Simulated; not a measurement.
# C₃H₆Cd (CdMe(vinyl)): what the fields show

```xyz
10

Cd   -0.1112   -0.2688    0.4763
C    -0.2301    0.0459    2.5689
H    -0.9568    0.8497    2.8031
H     0.7578    0.3393    2.9775
H    -0.5581   -0.8794    3.0842
C     0.0125   -0.5647   -1.6087
C     0.3330    0.4010   -2.4956
H    -0.1952   -1.5706   -2.0243
H     0.5602    1.4404   -2.1967
H     0.3880    0.2073   -3.5846
```

Geometry: PBE-D4/def2-SVP; core potentials replace the inner electrons of Cd.

All numbers below come from RKS PBE0-D4/def2-TZVP.

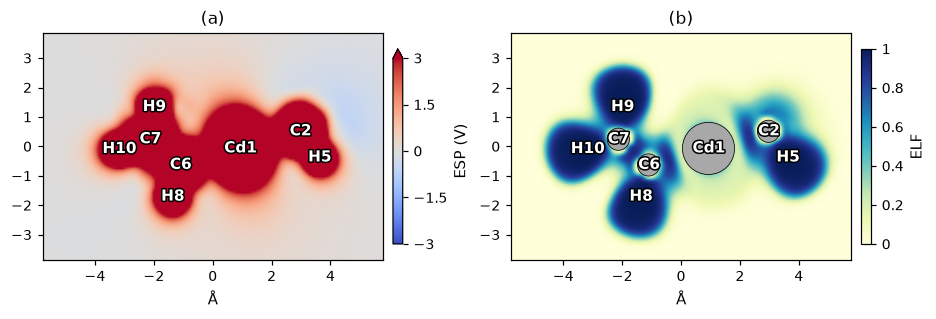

Figure 1. (a) electrostatic potential; (b) electron localisation function on the plane of atoms C6, C7 and H9. Grey discs cover the atomic cores in the ELF map.

> What do the fields say about this system?

The plane passes through Cd, C and H nuclei. C–C (1.35 Å): the ELF peaks at about 0.90 between the atoms (a covalent bond). C–Cd (2.11 Å): the ELF peaks at about 0.90 in the valence shell of C, 0.7 Å from its nucleus, and is about 0.30 at the midpoint. C–H (1.11 Å): the ELF climbs to about 1 towards the hydrogen, as it does in any bond to H; an ordinary covalent bond to hydrogen. In this plane, outside the dense part of the molecule, the potential is most negative (−0.6 V) near C2.

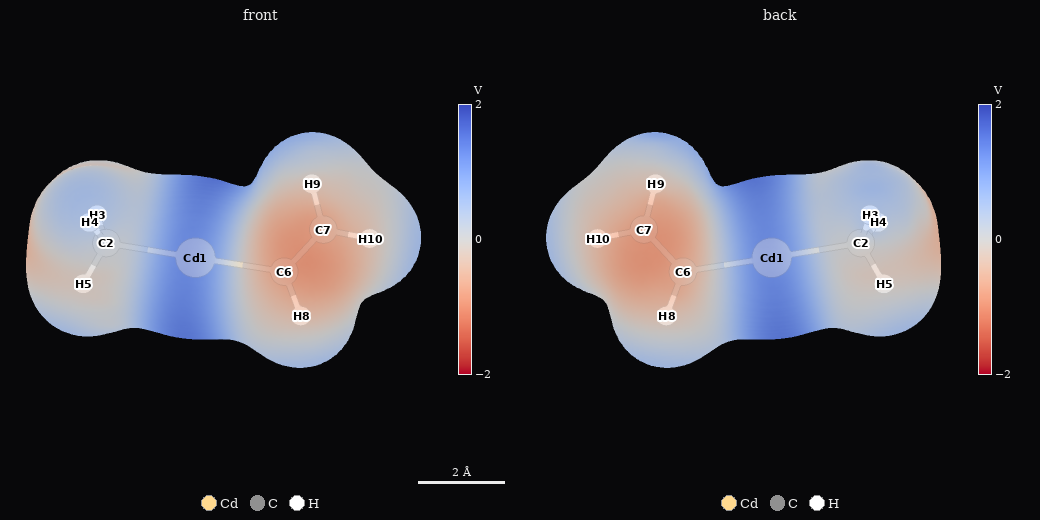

Figure 2. The molecular electrostatic potential painted on the density surface at 0.002 e/bohr³, seen from the front and from behind; red is negative and blue positive.

> Describe the electrostatic potential map.

The most negative region (about −0.9 V) lies over the π face of C6 and C7, the most positive (about +1.5 V) over Cd1.

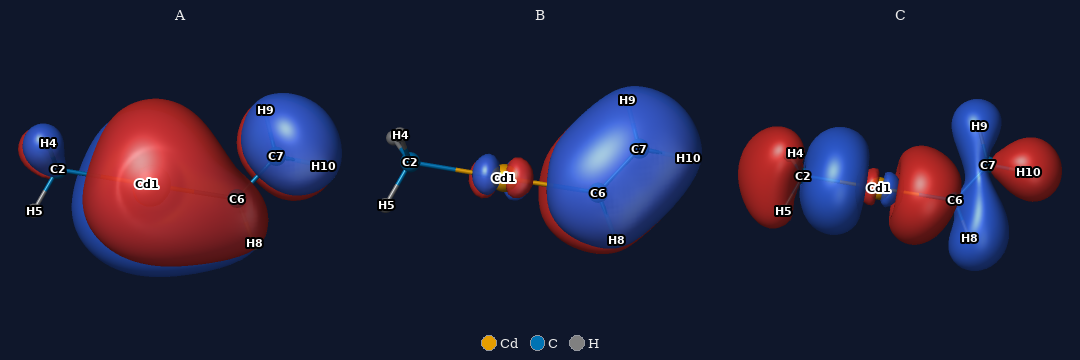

Figure 3. Three frontier orbitals at ±0.06 Å⁻³ᐟ² (red and blue are the two phases), in no order.

> Which picture is the HOMO−1, the HOMO and the LUMO?

B is the HOMO−1 (−7.46 eV). Its weight (Hirshfeld) is mainly on C7 (about 45 %) and C6 (about 40 %); π-bonding across C7–C6. C is the HOMO (−7.00 eV). Its weight (Hirshfeld) is mainly on C2 (about 30 %), C6 (about 25 %), Cd1 (about 20 %) and C7 (about 5 %). A is the LUMO (−0.56 eV). By Hirshfeld shares it lies mainly on Cd1 (about 50 %), C7 (about 20 %) and C6 (about 15 %).

> What is the HOMO–LUMO gap?

6.44 eV between the orbital energies.

The PBE0-D4/def2-TZVP single point behind this (10 atoms in its input) took 1.6 s (wall time) on 4 threads of Arm Neoverse V1. Launch command: `dft run in.yaml --threads 4 --pin off --events-out ev --progress --plain --max-ram 3916MiB`. The host was shared, and the program was a development build.
